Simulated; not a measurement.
# MgC$_{3}$: geometry relaxation

MgC$_{3}$ (Fm-3m, 4 atoms in the cell), computed with DFT, PBE, plane waves, PAW, no spin polarisation.

The structure was made by swapping elements on the sites of another compound; it need not be a known phase. Figures and captions count atoms from 1; the log counts them from 0 in places.

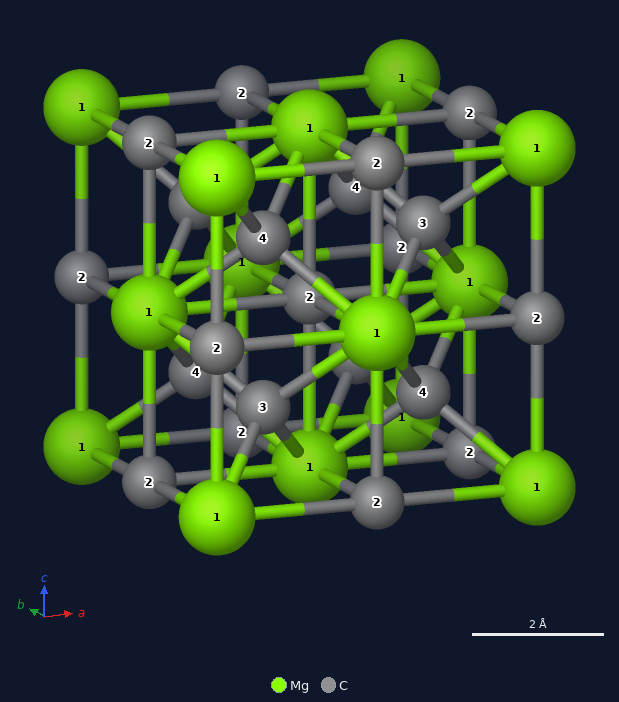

The starting structure (ball-and-stick view of the cell 4 times as large as that of the calculation, set on its symmetry axes, seen slightly off an axis; atoms are numbered from 1 in the order of the input).

## The input
```yaml
crystal:
  lattice:
    - [0.0, 2.6544267526, 2.6544267526]
    - [2.6544267526, 0.0, 2.6544267526]
    - [2.6544267526, 2.6544267526, 0.0]
  atoms:
    - { symbol: Mg, position: [0.0, 0.0, 0.0] }
    - { symbol: C, position: [0.5, 0.5, 0.5] }
    - { symbol: C, position: [0.25, 0.25, 0.25] }
    - { symbol: C, position: [0.75, 0.75, 0.75] }
basis:
  ecutwfc: 420
kpoints:
  mp_grid: { grid: [16, 16, 16] }
hamiltonian:
  xc: pbe
scf:
  occupations: { method: gaussian, width: 0.15 }
output:
  forces: true
  eigenvalues: true
  stress: true
relax:
  adjacent_minimum: "off"
  f_tol: 0.01
  max_steps: 80
  cell: { stress_tol: 0.05 }
```

Hardware: 1 thread of Intel Xeon @ 2.50GHz (Skylake/Cascade Lake), 96 GiB of memory available, shared host.

Command:
```bash
dft run input.yaml --threads 1 --pin off --max-ram 2560MiB --backend cpu --events-out ev --progress --plain --runs-dir out
```

## Output
```
Engine: dft, x86_64-unknown-linux-gnu
Pseudopotentials: kind: paw
Pseudopotential: Mg, paw, valence charge 10, recommended cutoff 420 eV (normal), Mg.paw
Pseudopotential: C, paw, valence charge 4, recommended cutoff 420 eV (normal), C.paw
Functional definition: PBE
  parameter kappa = 0.804
  parameter beta = 0.06672455060314922
  exchange = pbe_x(kappa = kappa, mu = beta*pi^2/3)
  correlation = pbe_c(beta = beta)
Crystal: 4 atoms, lattice volume = 37.406 Å³
Basis set: ecut = 420 eV, 725 PW (Γ), exchange–correlation on 54×54×54 points (8 copies of the dense FFT grid, shifted against one another)
Bands: 15, of which v1, the nominal top of the filled ones, is band 11 counted from 1 (10 counted from 0)
Symmetry: 48 space group operations
Space group: Fm-3m (ITA 225), of the structure as read, at distance tolerance 3.3e-5 Å
k-points: 145 of 4096
Non-local potential: Mg, projectors of the file, l = 0: 3, l = 1: 2, l = 2: 1
Non-local potential: C, projectors of the file, l = 0: 2, l = 1: 2, l = 2: 1
PAW form: soft (Blöchl's): semilocal exchange-correlation on the pseudo side does not see the compensation charge
PAW one-centre angular grid: Mg, 110 points (default); XC on 64 Gauss nodes
PAW one-centre angular grid: C, 110 points (default); XC on 64 Gauss nodes
Initial density: superposition of atomic densities (neutral atoms: chi_scale 0, normalization atom), corrected by the library's trained network
Initial wavefunctions: pseudopotential atomic-orbital guess
Functional: x = pbe(κ = 0.804, μ = 0.2195149727645171), c = pbe(β = 0.06672455060314922)
SCF iter   1: F=—  HF=-2664.780463 eV  |F-HF|=—  |Δ(HF+E_count)|=         —  Δρ=1.16e-2  dr2=8.06e-2  ethr=1.77e-3  ⟨swp⟩=5.0  Hψ=9806  notcnv=0
preconditioner: auto → Kerker (q_TF=auto, 2.497 Å⁻¹)  [metal: Δε(μ)=0.020 eV  Ē_g=8.025 eV  σ=0.150 eV  W_gap=0.07  n_scr=14 (ndim 8)  ℏωp=22.7 eV  f_vac=0.000  D(μ)=2.40/eV (n_scr^D=26)]
SCF iter   2: F=—  HF=-2664.769735 eV  |F-HF|=—  |Δ(HF+E_count)|=   1.07e-2  Δρ=5.89e-3  dr2=2.15e-2  ethr=3.66e-4  ⟨swp⟩=1.0  Hψ=3335  notcnv=0
SCF iter   3: F=—  HF=-2664.766212 eV  |F-HF|=—  |Δ(HF+E_count)|=   3.52e-3  Δρ=6.28e-4  dr2=6.01e-5  ethr=9.76e-5  ⟨swp⟩=2.0  Hψ=2507  notcnv=0
SCF iter   4: F=—  HF=-2664.766145 eV  |F-HF|=—  |Δ(HF+E_count)|=   6.65e-5  Δρ=2.23e-4  dr2=1.26e-5  ethr=2.73e-7  ⟨swp⟩=2.0  Hψ=3449  notcnv=0
SCF iter   5: F=—  HF=-2664.766146 eV  |F-HF|=—  |Δ(HF+E_count)|=   4.57e-7  Δρ=4.55e-5  dr2=6.44e-7  ethr=5.73e-8  ⟨swp⟩=2.0  Hψ=3063  notcnv=0
SCF iter   6: F=-2664.766145 eV  HF=-2664.766145 eV  |F-HF|=2.32e-8  |Δ(HF+E_count)|=   4.15e-7  Δρ=1.02e-5  dr2=4.45e-8  ethr=4.55e-10  ⟨swp⟩=5.4  Hψ=10023  notcnv=0
SCF 1 converged in 6 iterations: F = -2664.766145 eV  dr2 = 4.45e-8
  greatest PAW one-centre occupation: 1.000 electrons in one spin orbital (limit 2), on the Mg atom at site 0 (counted from 0), in its partial waves of l = 0
relax step   1: F+E_penalty+E_count = -2664.76614524 eV  Δ(F+E_penalty+E_count) = +0.000e0 eV  max|allowed force component| = 4.163e-17 eV/Å  Δτ_max = 0.0000 Å  P = -0.327 GPa  Ω = 37.406 Å³  (6 SCF iters, dr2 threshold 1.00e-7 eV, accepted)
Crystal: 4 atoms, lattice volume = 37.345 Å³
Initial density: handed on by an earlier stage of this run
Initial wavefunctions: those handed on with the density
iter 1 solved again at ethr=5.28e-8 eV; its pass at ethr=3.10e-3 eV (dr2=1.16e-5 eV) is discarded
SCF iter   1: F=—  HF=-2664.766422 eV  |F-HF|=—  |Δ(HF+E_count)|=         —  Δρ=1.45e-4  dr2=1.12e-5  ethr=5.28e-8  ⟨swp⟩=2.0  Hψ=11520  notcnv=0
preconditioner: auto → Kerker (q_TF=auto, 2.498 Å⁻¹)  [metal: Δε(μ)=0.002 eV  Ē_g=8.049 eV  σ=0.150 eV  W_gap=0.01  n_scr=14 (ndim 8)  ℏωp=22.7 eV  f_vac=0.000  D(μ)=2.44/eV (n_scr^D=26)]
SCF iter   2: F=—  HF=-2664.766374 eV  |F-HF|=—  |Δ(HF+E_count)|=   4.80e-5  Δρ=7.33e-5  dr2=2.83e-6  ethr=5.08e-8  ⟨swp⟩=1.1  Hψ=2194  notcnv=0
iter 3 did not close the SCF: its close was put off for the readings that it lacked (scf_convergence_deferred on its scf_iter line)
SCF iter   3: F=-2664.766374 eV  HF=-2664.766374 eV  |F-HF|=1.68e-9  |Δ(HF+E_count)|=   6.07e-7  Δρ=8.11e-6  dr2=1.68e-8  ethr=1.29e-8  ⟨swp⟩=2.2  Hψ=2704  notcnv=0
iter 4 did not close the SCF: its close was put off for the readings that it lacked (scf_convergence_deferred on its scf_iter line)
SCF iter   4: F=-2664.766374 eV  HF=-2664.766374 eV  |F-HF|=2.64e-11  |Δ(HF+E_count)|=  4.77e-10  Δρ=2.98e-6  dr2=2.53e-9  ethr=7.63e-11  ⟨swp⟩=2.5  Hψ=3666  notcnv=0
iter 5 did not close the SCF: its close was put off for the readings that it lacked (scf_convergence_deferred on its scf_iter line)
SCF iter   5: F=-2664.766374 eV  HF=-2664.766374 eV  |F-HF|=8.87e-11  |Δ(HF+E_count)|=  3.66e-10  Δρ=5.51e-7  dr2=1.59e-10  ethr=1.15e-11  ⟨swp⟩=2.5  Hψ=3102  notcnv=0
SCF iter   6: F=-2664.766374 eV  HF=-2664.766374 eV  |F-HF|=3.18e-12  |Δ(HF+E_count)|=  4.96e-11  Δρ=1.46e-7  dr2=7.34e-12  ethr=1.00e-12  ⟨swp⟩=1.0  Hψ=6660  notcnv=0
SCF 2 converged in 6 iterations: F = -2664.766374 eV  dr2 = 7.34e-12
relax step   2: F+E_penalty+E_count = -2664.76637360 eV  Δ(F+E_penalty+E_count) = -2.284e-4 eV  max|allowed force component| = 6.338e-16 eV/Å  Δτ_max = 0.0000 Å  P = -0.122 GPa  Ω = 37.345 Å³  energy of the carried Pulay correction = +1.431e-4 eV  (6 SCF iters, dr2 threshold 2.67e-7 eV, accepted)
Crystal: 4 atoms, lattice volume = 37.309 Å³
iter 1 solved again at ethr=1.96e-8 eV; its pass at ethr=3.10e-3 eV (dr2=4.32e-6 eV) is discarded
SCF iter   1: F=—  HF=-2664.766519 eV  |F-HF|=—  |Δ(HF+E_count)|=         —  Δρ=8.93e-5  dr2=4.19e-6  ethr=1.96e-8  ⟨swp⟩=2.0  Hψ=11519  notcnv=0
preconditioner: auto → Kerker (q_TF=auto, 2.498 Å⁻¹)  [metal: Δε(μ)=0.002 eV  Ē_g=8.054 eV  σ=0.150 eV  W_gap=0.01  n_scr=14 (ndim 8)  ℏωp=22.7 eV  f_vac=0.000  D(μ)=2.44/eV (n_scr^D=26)]
SCF iter   2: F=—  HF=-2664.766473 eV  |F-HF|=—  |Δ(HF+E_count)|=   4.67e-5  Δρ=4.45e-5  dr2=1.03e-6  ethr=1.90e-8  ⟨swp⟩=1.2  Hψ=2205  notcnv=0
iter 3 did not close the SCF: its close was put off for the readings that it lacked (scf_convergence_deferred on its scf_iter line)
SCF iter   3: F=-2664.766472 eV  HF=-2664.766472 eV  |F-HF|=8.74e-10  |Δ(HF+E_count)|=   2.18e-7  Δρ=4.80e-6  dr2=5.64e-9  ethr=4.69e-9  ⟨swp⟩=2.1  Hψ=2579  notcnv=0
iter 4 did not close the SCF: its close was put off for the readings that it lacked (scf_convergence_deferred on its scf_iter line)
SCF iter   4: F=-2664.766472 eV  HF=-2664.766472 eV  |F-HF|=2.76e-10  |Δ(HF+E_count)|=  7.32e-11  Δρ=1.78e-6  dr2=6.20e-10  ethr=2.56e-11  ⟨swp⟩=2.2  Hψ=3673  notcnv=0
iter 5 did not close the SCF: its close was put off for the readings that it lacked (scf_convergence_deferred on its scf_iter line)
SCF iter   5: F=-2664.766472 eV  HF=-2664.766472 eV  |F-HF|=6.37e-12  |Δ(HF+E_count)|=  3.30e-10  Δρ=2.40e-7  dr2=1.70e-11  ethr=2.82e-12  ⟨swp⟩=2.5  Hψ=3132  notcnv=0
SCF iter   6: F=-2664.766472 eV  HF=-2664.766472 eV  |F-HF|=4.55e-13  |Δ(HF+E_count)|=  2.27e-12  Δρ=5.90e-8  dr2=1.58e-12  ethr=1.00e-12  ⟨swp⟩=2.0  Hψ=5311  notcnv=0
SCF 3 converged in 6 iterations: F = -2664.766472 eV  dr2 = 1.58e-12
relax step   3: F+E_penalty+E_count = -2664.76647238 eV  Δ(F+E_penalty+E_count) = -9.878e-5 eV  max|allowed force component| = 5.829e-16 eV/Å  Δτ_max = 0.0000 Å  P = +0.000 GPa  Ω = 37.309 Å³  energy of the carried Pulay correction = +2.282e-4 eV  (6 SCF iters, dr2 threshold 3.72e-8 eV, accepted)
Initial wavefunctions: pseudopotential atomic-orbital guess (no wavefunctions were taken with the density)
iter 1 solved again at ethr=3.34e-8 eV; its pass at ethr=3.10e-3 eV (dr2=7.35e-6 eV) is discarded
SCF iter   1: F=—  HF=-2664.766296 eV  |F-HF|=—  |Δ(HF+E_count)|=         —  Δρ=1.13e-5  dr2=7.64e-9  ethr=3.34e-8  ⟨swp⟩=3.1  Hψ=16611  notcnv=0
SCF iter   2: F=—  HF=-2664.766251 eV  |F-HF|=—  |Δ(HF+E_count)|=   4.45e-5  Δρ=5.87e-6  dr2=1.93e-9  ethr=3.47e-11  ⟨swp⟩=2.8  Hψ=4536  notcnv=0
SCF iter   3: F=—  HF=-2664.766251 eV  |F-HF|=—  |Δ(HF+E_count)|=   5.22e-9  Δρ=1.44e-6  dr2=1.01e-10  ethr=8.76e-12  ⟨swp⟩=2.2  Hψ=3390  notcnv=0
iter 4 did not close the SCF: its close was put off for the readings that it lacked (scf_convergence_deferred on its scf_iter line)
SCF iter   4: F=-2664.766251 eV  HF=-2664.766251 eV  |F-HF|=9.55e-12  |Δ(HF+E_count)|=  3.12e-10  Δρ=2.77e-7  dr2=8.54e-12  ethr=1.00e-12  ⟨swp⟩=2.5  Hψ=3955  notcnv=0
iter 5 did not close the SCF: its close was put off for the readings that it lacked (scf_convergence_deferred on its scf_iter line)
SCF iter   5: F=-2664.766251 eV  HF=-2664.766251 eV  |F-HF|=4.55e-13  |Δ(HF+E_count)|=  1.23e-11  Δρ=5.13e-8  dr2=3.90e-13  ethr=1.00e-12  ⟨swp⟩=1.0  Hψ=2175  notcnv=0
iter 6 did not close the SCF: its close was put off for the readings that it lacked (scf_convergence_deferred on its scf_iter line)
SCF iter   6: F=-2664.766251 eV  HF=-2664.766251 eV  |F-HF|=4.55e-13  |Δ(HF+E_count)|=    0.00e0  Δρ=1.09e-8  dr2=2.45e-14  ethr=1.00e-12  ⟨swp⟩=1.0  Hψ=2175  notcnv=0
iter 7 did not close the SCF: its close was put off for the readings that it lacked (scf_convergence_deferred on its scf_iter line)
SCF iter   7: F=-2664.766251 eV  HF=-2664.766251 eV  |F-HF|=4.55e-13  |Δ(HF+E_count)|=    0.00e0  Δρ=2.62e-9  dr2=1.85e-15  ethr=1.00e-12  ⟨swp⟩=1.0  Hψ=2175  notcnv=0
SCF iter   8: F=-2664.766251 eV  HF=-2664.766251 eV  |F-HF|=4.55e-13  |Δ(HF+E_count)|=  4.55e-13  Δρ=9.50e-10  dr2=9.91e-17  ethr=1.00e-12  ⟨swp⟩=2.0  Hψ=5365  notcnv=0
SCF 4 converged in 8 iterations: F = -2664.766251 eV  dr2 = 9.91e-17
relax step   4: F+E_penalty+E_count = -2664.76625114 eV  Δ(F+E_penalty+E_count) = +2.212e-4 eV  max|allowed force component| = 6.384e-16 eV/Å  Δτ_max = 0.0000 Å  P = -0.008 GPa  Ω = 37.309 Å³  stress off target by 8.05e-3 GPa  SCF on the basis re-selected at this cell (its energy is not comparable with the rows above)  (8 SCF iters)
```

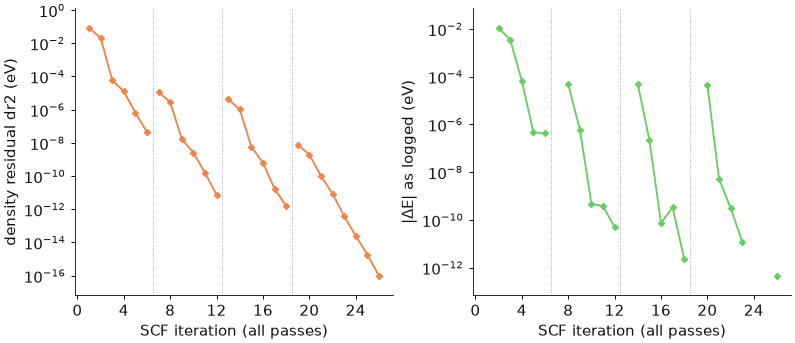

Convergence of the self-consistent field: density residual dr2 and size of the energy change against the SCF iteration. The dotted lines part the SCF passes of the relaxation: geometry steps, rejected trials and re-solves on a re-selected basis. The passes take 6, 6, 6 and 8 iterations.

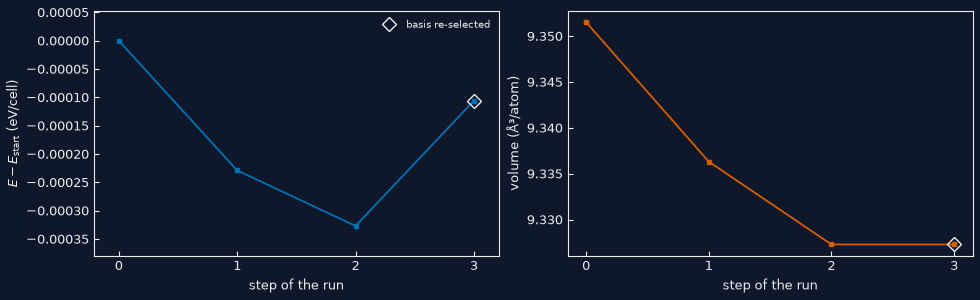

Progress of the relaxation, step by step (the first geometry is step 0 here and step 1 in the log). The atoms keep their places relative to the cell (all moves are under 0.005 Å). Over 2 geometry steps the energy falls by 0.3 meV per cell of the calculation. All forces vanish by symmetry, so only the cell relaxes. Pressure: −0.33 GPa at the start and −0.01 GPa at the end. A last SCF at the same geometry on a re-selected plane-wave basis shifts the energy by +0.2 meV per cell of the calculation.

```
basis re-selected at this cell: Δ(F+E_penalty+E_count) = +2.212e-4 eV, ΔP = -0.008 GPa vs the last step (what re-selecting the basis moved, of the pressure what is left beyond the Pulay correction that the steps carried, after the strain that the cell walked since its last selection, with what the two solves' SCF thresholds leave and, on support functions, any second-order correction that the steps lacked; it is no measure of the basis error at this ecutwfc). This SCF's stress stands 8.05e-3 GPa from its target on what of the cell is left free (relax.cell.stress_tol is 5.00e-2 GPa) and its largest allowed force component is 6.38e-16 eV/Å (relax.f_tol is 1.00e-2 eV/Å): within both
SCF converged after 8 iterations
Free energy (F): -2664.766251 eV
Harris-Foulkes:  -2664.766251 eV  (|F-HF|=4.55e-13)
Internal energy: -2664.738819 eV  (E = F + TS)
E sigma→0 (E₀):  -2664.752535 eV
Entropy (-TS):   -0.027433 eV (-6.858 meV/atom)
Fermi energy:    9.184898 eV
--- Per-component energies (eV) ---
  E_band       = -282.234181
  E_kinetic    = 311.561416
  E_local      = -1623.686914  (includes V_loc(G=0)·N_el)
  E_nonlocal   = 180.895136
  E_hartree    = 548.747388
  E_xc         = -167.696034
  E_vxc        = -208.768092  (∫ρ·V_xc dr)
  E_paw        = -584.011405  (= ΣΔE_a)
  E_vpaw       = -39.730517  (= ΣTr[D̂ρ^β])
  E_aug_tail   = 0.000017  (compensation charges beyond the density's cutoff)
  E_ewald      = -1330.548421
  E_smearing   = -0.027433  (= −TS)
  E_closure    = -0.000000  (closes the sum)
  Σ components = -2664.766251   (vs F -2664.766251, Δ=0.00e0)
--- Forces (eV/Å), atoms counted from 1 ---
  atom   1  Mg    -0.00000000    -0.00000000     0.00000000
  atom   2  C      0.00000000    -0.00000000    -0.00000000
  atom   3  C     -0.00000000     0.00000000     0.00000000
  atom   4  C      0.00000000    -0.00000000    -0.00000000
  max |Σ_I F_I| component: 7.40e-17 eV/Å
--- Stress (GPa, compression-positive) ---
       -0.008047      -0.000000      -0.000000
       -0.000000      -0.008047       0.000000
       -0.000000       0.000000      -0.008047
  P = ⅓ Tr σ = -0.0080 GPa (-0.080 kbar)
--- Band table (eV; the first three rows and the last of 145) ---
  k-point 0: bands = ["-65.7602", "-32.5189", "-32.5189", "-32.5189", "-6.1468", "2.8036", "4.7918", "6.6757", "6.6757", "6.6757", "7.3641", "7.3641", "7.3641", "11.3215", "11.3215"]
  k-point 1: bands = ["-65.7602", "-32.5192", "-32.5189", "-32.5189", "-6.0959", "2.6694", "4.5690", "6.4082", "6.5333", "6.5333", "7.5017", "7.5017", "8.0045", "11.3053", "11.3053"]
  k-point 2: bands = ["-65.7602", "-32.5200", "-32.5190", "-32.5190", "-5.9439", "2.2570", "4.0416", "6.2735", "6.2735", "6.4092", "7.7306", "7.7306", "8.9444", "11.2932", "11.2932"]
  k-point 144: bands = ["-65.7598", "-32.5241", "-32.5241", "-32.5218", "-1.6829", "-1.3651", "-1.3651", "2.5593", "6.9419", "6.9419", "8.5301", "11.3351", "11.6400", "11.7462", "12.9117"]
--- Relaxed structure (3 steps of the walk, 3 accepted, 1 SCFs on fresh bases) ---
  F+E_penalty+E_count = -2664.76625114 eV   max|allowed force component| = 6.384e-16 eV/Å   (the final SCF, on the basis selected at the relaxed cell)
  cell:  # Å, volume = 37.3091 Å³
    - [-7.698788680953181e-34, 2.6521312890794606, 2.6521312890794606]
    - [2.6521312890794606, -3.250688126611358e-33, 2.6521312890794606]
    - [2.6521312890794606, 2.6521312890794606, -3.235561240888699e-33]
  atoms:
    - { symbol: Mg, position: [8.528566044951852e-35, -1.9563033107265623e-34, -1.9435494318446067e-34] }
    - { symbol: C, position: [0.49999999999999994, 0.49999999999999994, 0.49999999999999994] }
    - { symbol: C, position: [0.24999999999999997, 0.24999999999999997, 0.24999999999999997] }
    - { symbol: C, position: [0.75, 0.75, 0.75] }
```

## Trajectory as extended XYZ (Å, eV, eV/Å), 4 frames, from step=1 to step=4
```
4
Lattice="0.0000 2.6544 2.6544 2.6544 0.0000 2.6544 2.6544 2.6544 0.0000" Properties=species:S:1:pos:R:3:forces:R:3 step=1 energy=-2664.76615 pressure_GPa=-0.33
Mg    0.0000    0.0000    0.0000    0.0000   0.0000   0.0000
C     2.6544    2.6544    2.6544    0.0000   0.0000   0.0000
C     1.3272    1.3272    1.3272    0.0000   0.0000   0.0000
C     3.9816    3.9816    3.9816    0.0000   0.0000   0.0000
4
Lattice="0.0000 2.6530 2.6530 2.6530 0.0000 2.6530 2.6530 2.6530 0.0000" Properties=species:S:1:pos:R:3:forces:R:3 step=2 energy=-2664.76637 pressure_GPa=-0.12
Mg    0.0000    0.0000    0.0000    0.0000   0.0000   0.0000
C     2.6530    2.6530    2.6530    0.0000   0.0000   0.0000
C     1.3265    1.3265    1.3265    0.0000   0.0000   0.0000
C     3.9795    3.9795    3.9795    0.0000   0.0000   0.0000
4
Lattice="0.0000 2.6521 2.6521 2.6521 0.0000 2.6521 2.6521 2.6521 0.0000" Properties=species:S:1:pos:R:3:forces:R:3 step=3 energy=-2664.76647 pressure_GPa=0.00
Mg    0.0000    0.0000    0.0000    0.0000   0.0000   0.0000
C     2.6521    2.6521    2.6521    0.0000   0.0000   0.0000
C     1.3261    1.3261    1.3261    0.0000   0.0000   0.0000
C     3.9782    3.9782    3.9782    0.0000   0.0000   0.0000
4
Lattice="0.0000 2.6521 2.6521 2.6521 0.0000 2.6521 2.6521 2.6521 0.0000" Properties=species:S:1:pos:R:3:forces:R:3 step=4 energy=-2664.76625 pressure_GPa=-0.01
Mg    0.0000    0.0000    0.0000    0.0000   0.0000   0.0000
C     2.6521    2.6521    2.6521    0.0000   0.0000   0.0000
C     1.3261    1.3261    1.3261    0.0000   0.0000   0.0000
C     3.9782    3.9782    3.9782    0.0000   0.0000   0.0000
```

## Results in brief

| quantity | value |
| --- | --- |
| outcome | converged |
| space group (tolerance 0.01 Å) | Fm-3m (225) |
| electrons treated | 22 |
| free energy | −2664.7663 eV |
| Fermi energy | 9.185 eV |
| gap on the k-point mesh | none (metallic) |
| pressure | −0.01 GPa |
| final volume | 37.31 Å³ |
| largest force (length of the vector) at the end | under 0.001 eV/Å |
| final cell | a = 3.751 Å, b = 3.751 Å, c = 3.751 Å, α = 60.00°, β = 60.00°, γ = 60.00° |
| wall time | 22 s |
| peak memory | 0.42 GiB |

## Remarks

Settings chosen away from the usual ones: scf.occupations.width set to 0.15 (from 0.1).
